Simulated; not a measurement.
# The potential across 1T-VS₂ bilayer

1T-VS₂ bilayer between vacuum on both sides (PBE-D3(BJ), 12 × 12 k-points in the plane). The curve is the electrostatic potential energy of an electron, averaged over planes parallel to the surface; zero is the Fermi level.

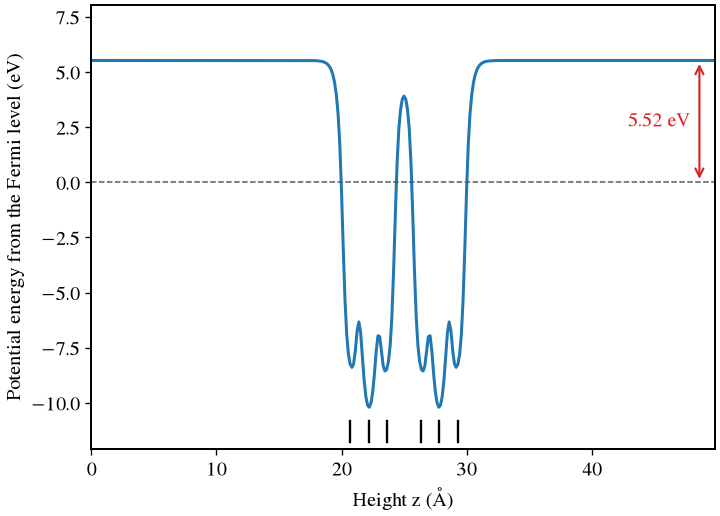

Away from the layers the potential is flat, and its height above the Fermi level is the work function: 5.52 eV on both faces. The ticks at the foot mark the six atomic layers, 8.6 Å from the first to the last. Near the atoms the curve depends on how their cores are smoothed; only its flat parts count here. The sheet is a model: the run doesn't tell whether it can be made.

Values given without a source come from calculations.

Run time: 73 s on 4 threads of Intel Xeon 6975P-C (Granite Rapids), shared host (cell relaxation, PBE-D3(BJ), spin-polarised, VS2, 6 atoms, k-mesh 12×12×1, cutoff 420 eV).
